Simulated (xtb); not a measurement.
**C2H6ClGaSe (SMILES C[Se][Ga]([CH3])[Cl]) at GFN2-xTB**

We compute a structure relaxation of C2H6ClGaSe. 

The calculation is run with xtb 6.7.1 later snapshot.

### Step 1. The molecule

The species is C2H6ClGaSe (11 atoms), meant as a singlet with charge 0. As SMILES, `C[Se][Ga]([CH3])[Cl]`. All atoms were displaced at random from a relaxed shape. The run starts from this shape.

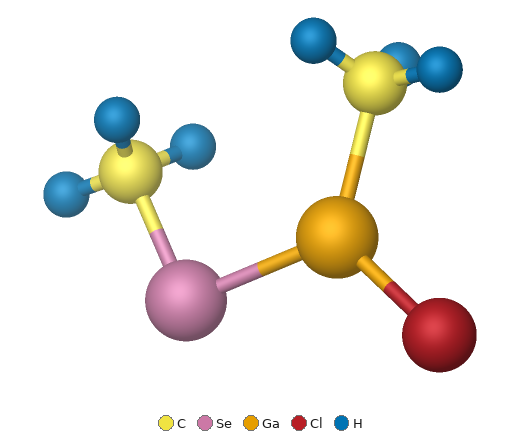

Viewed from a chosen angle; carbon yellow, selenium pink, gallium amber, chlorine red, hydrogen blue.

### Step 2. A geometry optimisation at GFN2-xTB

File detailed.inp:

```
$chrg 0
$spin 0
$opt
   engine=inertial
$end
```

File mol.xyz:

```xyz
11

C     -1.281680    -0.064640     1.570260
Se     0.380220     0.820680     1.957240
Ga     1.337330     0.625830    -0.148060
C      0.381210    -0.409750    -1.662090
Cl     3.202190     1.549600    -0.600390
H     -0.905490    -1.057530     1.247510
H     -1.839320     0.422130     0.831700
H     -1.730410    -0.242930     2.572320
H     -0.578190    -0.086860    -1.721180
H      0.913140    -0.151600    -2.611420
H      0.429260    -1.463120    -1.482120
```

The run is started by

```
$ xtb mol.xyz -o tight --input detailed.inp --gfn 2 -P 1 > run.log
```

Standard output:

```text
* xtb version 6.7.1
[...]
          :  # basis functions                  44          :
[...]
          :  # electrons                        30          :
[...]
          :  Hamiltonian                  GFN2-xTB          :
[...]
          :  net charge                          0          :
          :  unpaired electrons                  0          :
[...]
   *** convergence criteria satisfied after 14 iterations ***
[...]
   *** GEOMETRY OPTIMIZATION CONVERGED AFTER 71 CYCLES ***
[...]
   *** convergence criteria satisfied after 3 iterations ***
[...]
         ::                     SUMMARY                     ::
         :::::::::::::::::::::::::::::::::::::::::::::::::::::
         :: total energy             -16.345396942375 Eh    ::
         :: gradient norm              0.000767633390 Eh/a0 ::
         :: HOMO-LUMO gap              3.209651687174 eV    ::
         ::.................................................::
         :: SCC energy               -16.461579705046 Eh    ::
         :: -> isotropic ES            0.014671836348 Eh    ::
         :: -> anisotropic ES         -0.000142602553 Eh    ::
         :: -> anisotropic XC          0.005181842219 Eh    ::
         :: -> dispersion             -0.007758026422 Eh    ::
         :: repulsion energy           0.116182762671 Eh    ::
         :: add. restraining           0.000000000000 Eh    ::
         :: total charge               0.000000000000 e     ::
         :::::::::::::::::::::::::::::::::::::::::::::::::::::
[...]
        15        2.0000           -0.3798582             -10.3365 (HOMO)
        16                         -0.2619057              -7.1268 (LUMO)
[...]
     #   Z          covCN         q      C6AA      α(0)
     1   6          3.738    -0.072    21.967     6.688
     2  34          1.824    -0.136   240.269    27.011
     3  31          2.504     0.045   217.616    33.082
     4   6          3.622    -0.146    23.837     7.038
     5  17          0.793    -0.122   102.821    15.512
     6   1          0.925     0.073     2.052     2.240
     7   1          0.925     0.070     2.086     2.259
     8   1          0.925     0.076     2.017     2.221
     9   1          0.924     0.070     2.086     2.259
    10   1          0.924     0.073     2.052     2.240
    11   1          0.924     0.069     2.099     2.266
[...]
molecular dipole:
                 x           y           z       tot (Debye)
 q only:       -1.207      -0.764      -0.286
   full:       -1.132      -0.912      -0.797       4.214
molecular quadrupole (traceless):
[...]
          | TOTAL ENERGY              -16.345396942375 Eh   |
          | GRADIENT NORM               0.000767633390 Eh/α |
          | HOMO-LUMO GAP               3.209651687174 eV   |
           -------------------------------------------------
[...]
```

Standard error:

```text
normal termination of xtb
```

It also wrote xtbopt.xyz:

```text
11
 energy: -16.345396942375 gnorm: 0.000767633390 xtb: 6.7.1
C           -1.22802466927165       -0.12131297255368        1.59541542765234
Se           0.42470483343018        0.90420947787945        1.98958892715334
Ga           1.36144720701302        0.64290053841109       -0.16977472757106
C            0.40298380287983       -0.39344444094369       -1.66098700692122
Cl           3.20685778314586        1.54821324820225       -0.58157464893931
H           -0.96436604922570       -1.10382458297756        1.21045774521331
H           -1.83185822211871        0.42426827192233        0.87456688372921
H           -1.77092542627827       -0.22278115526377        2.53105205556066
H           -0.64304224498456       -0.09076001737356       -1.74432181174100
H            0.91347242080731       -0.17332640823305       -2.59996793044252
H            0.43701056460269       -1.47233195906981       -1.49068491369376
```

Wall time 0.38 s (1 thread of Arm Neoverse V1, shared host).

Steps, from the record of the run:

| step | energy from the first frame kept (eV) |
| --- | --- |
| 0 | 0.0000 |
| 3 | -0.1459 |
| 6 | -0.2559 |
| 9 | -0.2704 |
| 12 | -0.2814 |
| 15 | -0.2988 |
| 18 | -0.3180 |
| 21 | -0.3288 |
| 24 | -0.3395 |
| 27 | -0.3518 |
| 30 | -0.3537 |
| 33 | -0.3543 |
| 36 | -0.3552 |
| 39 | -0.3559 |
| 42 | -0.3562 |
| 45 | -0.3568 |
| 48 | -0.3574 |
| 51 | -0.3577 |
| 54 | -0.3582 |
| 57 | -0.3584 |
| 60 | -0.3585 |
| 63 | -0.3585 |
| 66 | -0.3586 |
| 69 | -0.3587 |
| 71 | -0.3587 |

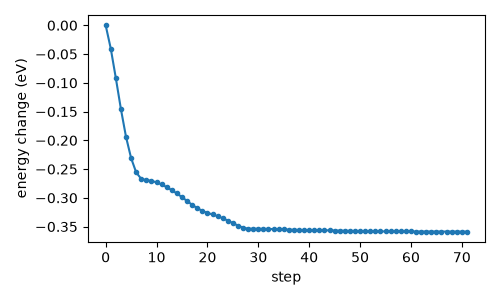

Energy along the run.

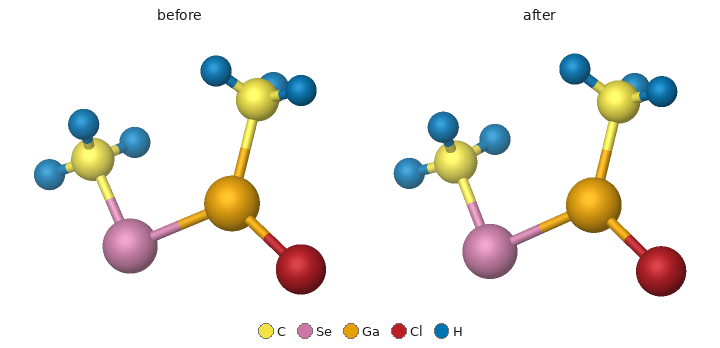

Before and after, at one scale.

After the run. Bond lengths: C1–Se2 1.985 Å, Se2–Ga3 2.368 Å, Ga3–C4 2.053 Å, Ga3–Cl5 2.096 Å, C1–H6 1.088 Å, C1–H7 1.087 Å, C1–H8 1.086 Å, C4–H9 1.092 Å, C4–H10 1.091 Å, C4–H11 1.093 Å. Some angles: C1–Se2–Ga3 95.2°, Se2–Ga3–C4 122.2°, Se2–Ga3–Cl5 118.7°, C4–Ga3–Cl5 119.1°, Se2–C1–H6 109.6°, Se2–C1–H7 109.6°, Se2–C1–H8 107.1°, Ga3–C4–H9 111.3°, Ga3–C4–H10 107.7°, Ga3–C4–H11 111.8°.

### Step 3. Summary of results

At GFN2-xTB:

```
                      quantity          value
       total energy at the end   -16.34540 Eh
                 dipole moment         4.21 D
                   HOMO energy      -10.34 eV
                   LUMO energy       -7.13 eV
                 HOMO–LUMO gap        3.21 eV
             dispersion energy  -20.37 kJ/mol
mean polarisability (D4 model)    102.8 bohr³
```

What this shows: At the final geometry: Bond lengths: C1–Se2 1.985 Å, Se2–Ga3 2.368 Å, Ga3–C4 2.053 Å, Ga3–Cl5 2.096 Å, C1–H6 1.088 Å, C1–H7 1.087 Å, C1–H8 1.086 Å, C4–H9 1.092 Å, C4–H10 1.091 Å, C4–H11 1.093 Å. Some angles: C1–Se2–Ga3 95.2°, Se2–Ga3–C4 122.2°, Se2–Ga3–Cl5 118.7°, C4–Ga3–Cl5 119.1°, Se2–C1–H6 109.6°, Se2–C1–H7 109.6°, Se2–C1–H8 107.1°, Ga3–C4–H9 111.3°, Ga3–C4–H10 107.7°, Ga3–C4–H11 111.8°. The optimisation took 71 steps and changed the energy by -0.359 eV. Mulliken charges run from -0.15 on C4 to +0.08 on H8.
